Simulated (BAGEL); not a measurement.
# CH4BFO2 (SMILES COB(O)F): RI-MP2/def2-SVP (density fitting with qzvpp-jkfit)

What is the energy change on altering one bond length of CH4BFO2 at RI-MP2/def2-SVP (density fitting with qzvpp-jkfit)? 

The calculation is run with BAGEL 1.2.2.

## Step 1: The system as given

CH4BFO2: 9 atoms, total charge 0, spin state singlet. SMILES: `COB(O)F`. The shape is that of a PBE0-D4/def2-TZVP optimisation. This is one conformer, not always the lowest.

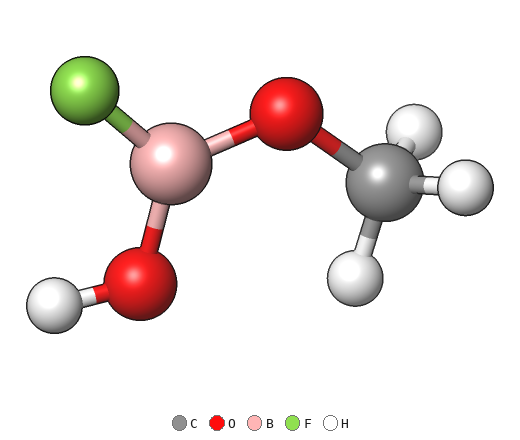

The structure, seen from a chosen angle (carbon grey, oxygen red, boron pink, fluorine green, hydrogen white).

## Step 2: The energy at RI-MP2/def2-SVP (density fitting with qzvpp-jkfit)

calc.json

```json
{ "bagel" : [

{
  "title" : "molecule",
  "basis" : "svp",
  "df_basis" : "qzvpp-jkfit",
  "angstrom" : true,
  "geometry" : [
    { "atom" : "C", "xyz" : [   -0.649300,    0.491300,   -1.085900 ] },
    { "atom" : "O", "xyz" : [   -0.487000,    0.689600,    0.304600 ] },
    { "atom" : "B", "xyz" : [    0.320400,   -0.085100,    1.049500 ] },
    { "atom" : "O", "xyz" : [    1.040400,   -1.114300,    0.524700 ] },
    { "atom" : "F", "xyz" : [    0.401500,    0.187700,    2.355300 ] },
    { "atom" : "H", "xyz" : [   -1.701500,    0.285200,   -1.291400 ] },
    { "atom" : "H", "xyz" : [   -0.040700,   -0.337700,   -1.451200 ] },
    { "atom" : "H", "xyz" : [   -0.363100,    1.407000,   -1.606600 ] },
    { "atom" : "H", "xyz" : [    1.567700,   -1.570100,    1.184000 ] }
  ]
},
{
  "title" : "hf"
},
{
  "title" : "mp2",
  "ncore" : 5
}

]}
```

Launch:

```bash
$ BAGEL_NUM_THREADS=1 BAGEL calc.json > calc.out
```

Log:

```text
* using 1 threads per process

  ===============================================================
  ===============================================================

  *** Geometry ***

  { "atom" : "C", "xyz" : [     -1.226999,      0.928422,     -2.052054 ] },
  { "atom" : "O", "xyz" : [     -0.920297,      1.303155,      0.575611 ] },
  { "atom" : "B", "xyz" : [      0.605468,     -0.160816,      1.983268 ] },
  { "atom" : "O", "xyz" : [      1.966071,     -2.105722,      0.991539 ] },
  { "atom" : "F", "xyz" : [      0.758725,      0.354702,      4.450872 ] },
  { "atom" : "H", "xyz" : [     -3.215369,      0.538950,     -2.440392 ] },
  { "atom" : "H", "xyz" : [     -0.076912,     -0.638161,     -2.742371 ] },
  { "atom" : "H", "xyz" : [     -0.686160,      2.658845,     -3.036034 ] },
  { "atom" : "H", "xyz" : [      2.962524,     -2.967059,      2.237436 ] },

  Number of auxiliary basis functions:      453

  Since a DF basis is specified, we compute 2- and 3-index integrals:
    o Being stored without compression. Storage requirement is 0.029 GB

  Number of basis functions:       90
  Number of electrons      :       40

    * METHOD: MOLECULE                             0.20

  *** RHF ***

  === Nuclear Repulsion ===
   174.2211037082

      * DIIS with orbital gradients will be used.

  === RHF iteration (svp) ===
      0       -313.71585326          0.02013775           0.05
      1       -313.90267281          0.01199245           0.05
      2       -313.97237494          0.00122062           0.05
      3       -313.97344955          0.00026272           0.05
      4       -313.97348681          0.00008196           0.05
      5       -313.97349121          0.00002529           0.05
      6       -313.97349169          0.00000814           0.05
      7       -313.97349176          0.00000203           0.06
      8       -313.97349176          0.00000079           0.06
      9       -313.97349176          0.00000025           0.05
     10       -313.97349176          0.00000009           0.06
     11       -313.97349176          0.00000004           0.05
     12       -313.97349176          0.00000001           0.06
     13       -313.97349176          0.00000000           0.05
    * SCF iteration converged.

    * Permanent dipole moment:
           (   -0.298744,     0.517272,     0.536099) a.u.

    * METHOD: HF                                   0.94

  *** RHF ***

  === Nuclear Repulsion ===
   174.2211037082

      * DIIS with orbital gradients will be used.

  === RHF iteration (svp) ===
      0       -313.97349176          0.00000000           0.06
    * SCF iteration converged.

    * Permanent dipole moment:
           (   -0.298744,     0.517272,     0.536099) a.u.

  === DF-MP2 calculation ===

    * freezing 5 orbitals
    * 3-index integral transformation done
    * assembly done

      MP2 correlation energy:   -0.7717425727      0.05

      MP2 total energy:       -314.7452343348

    * METHOD: MP2                                  0.18

  ===============================================================
```

It took 1.5 s on 1 thread of Intel Xeon 6975P-C (Granite Rapids), shared host; peak memory 0.12 GiB.

## Step 3: The distorted shape

input.json

```json
{ "bagel" : [

{
  "title" : "molecule",
  "basis" : "svp",
  "df_basis" : "qzvpp-jkfit",
  "angstrom" : true,
  "geometry" : [
    { "atom" : "C", "xyz" : [      -0.714179,       0.273064,      -2.130522 ] },
    { "atom" : "O", "xyz" : [      -0.551879,       0.471364,      -0.740022 ] },
    { "atom" : "B", "xyz" : [       0.255521,      -0.303336,       0.004878 ] },
    { "atom" : "O", "xyz" : [       0.975521,      -1.332536,      -0.519922 ] },
    { "atom" : "F", "xyz" : [       0.401500,       0.187700,       2.355300 ] },
    { "atom" : "H", "xyz" : [      -1.766379,       0.066964,      -2.336022 ] },
    { "atom" : "H", "xyz" : [      -0.105579,      -0.555936,      -2.495822 ] },
    { "atom" : "H", "xyz" : [      -0.427979,       1.188764,      -2.651222 ] },
    { "atom" : "H", "xyz" : [       1.502821,      -1.788336,       0.139378 ] }
  ]
},

{ "title" : "hf" },

{ "title" : "mp2", "ncore" : 5 }

]}
```

Launch:

```bash
$ BAGEL_NUM_THREADS=1 BAGEL input.json > input.out
```

Log:

```text
* using 1 threads per process

  ===============================================================
  ===============================================================

  *** Geometry ***

  { "atom" : "C", "xyz" : [     -1.349603,      0.516016,     -4.026103 ] },
  { "atom" : "O", "xyz" : [     -1.042900,      0.890749,     -1.398439 ] },
  { "atom" : "B", "xyz" : [      0.482865,     -0.573222,      0.009218 ] },
  { "atom" : "O", "xyz" : [      1.843468,     -2.518128,     -0.982510 ] },
  { "atom" : "F", "xyz" : [      0.758725,      0.354702,      4.450872 ] },
  { "atom" : "H", "xyz" : [     -3.337973,      0.126544,     -4.414442 ] },
  { "atom" : "H", "xyz" : [     -0.199515,     -1.050567,     -4.716420 ] },
  { "atom" : "H", "xyz" : [     -0.808763,      2.246438,     -5.010083 ] },
  { "atom" : "H", "xyz" : [      2.839920,     -3.379465,      0.263386 ] },

  Number of auxiliary basis functions:      453

  Since a DF basis is specified, we compute 2- and 3-index integrals:
    o Being stored without compression. Storage requirement is 0.029 GB

  Number of basis functions:       90
  Number of electrons      :       40

    * METHOD: MOLECULE                             0.20

  *** RHF ***

  === Nuclear Repulsion ===
   153.7220142786

      * DIIS with orbital gradients will be used.

  === RHF iteration (svp) ===
      0       -313.40061271          0.02186696           0.06
      1       -313.56424332          0.01767760           0.05
      2       -313.75729299          0.00227812           0.06
      3       -313.76076924          0.00111625           0.05
      4       -313.76175311          0.00023384           0.06
      5       -313.76185182          0.00009185           0.05
      6       -313.76187132          0.00003553           0.06
      7       -313.76187450          0.00000944           0.05
      8       -313.76187461          0.00000499           0.06
      9       -313.76187463          0.00000162           0.05
     10       -313.76187463          0.00000070           0.05
     11       -313.76187463          0.00000027           0.05
     12       -313.76187464          0.00000011           0.07
     13       -313.76187464          0.00000006           0.06
     14       -313.76187464          0.00000003           0.05
     15       -313.76187464          0.00000001           0.06
     16       -313.76187464          0.00000001           0.06
    * SCF iteration converged.

    * Permanent dipole moment:
           (   -0.142898,     0.957600,     2.750213) a.u.

    * METHOD: HF                                   1.15

  *** RHF ***

  === Nuclear Repulsion ===
   153.7220142786

      * DIIS with orbital gradients will be used.

  === RHF iteration (svp) ===
      0       -313.76187464          0.00000000           0.06
    * SCF iteration converged.

    * Permanent dipole moment:
           (   -0.142898,     0.957600,     2.750212) a.u.

  === DF-MP2 calculation ===

    * freezing 5 orbitals
    * 3-index integral transformation done
    * assembly done

      MP2 correlation energy:   -0.7930013094      0.05

      MP2 total energy:       -314.5548759446

    * METHOD: MP2                                  0.18

  ===============================================================
```

Run time: 1.8 s. Hardware: 1 thread of Intel Xeon 6975P-C (Granite Rapids), shared host; peak memory 0.12 GiB.

## Step 4: Results

At RI-MP2/def2-SVP (density fitting with qzvpp-jkfit), 5 core orbitals frozen:

| quantity | value |
| --- | --- |
| first shape: total energy | -314.74523 Eh |
| first shape: correlation energy (5 core orbitals frozen) | -771.7 mEh |
| distorted shape: total energy | -314.55488 Eh |
| distorted shape: correlation energy (5 core orbitals frozen) | -793.0 mEh |
| energy change with the B3–F5 bond stretched from 1.336 to 2.406 Å | 5.180 eV |

What this shows: With the B3–F5 bond stretched from 1.336 to 2.406 Å the energy rises by 5.18 eV (500 kJ/mol). The first shape isn't relaxed at this level, so the change isn't measured from a minimum.
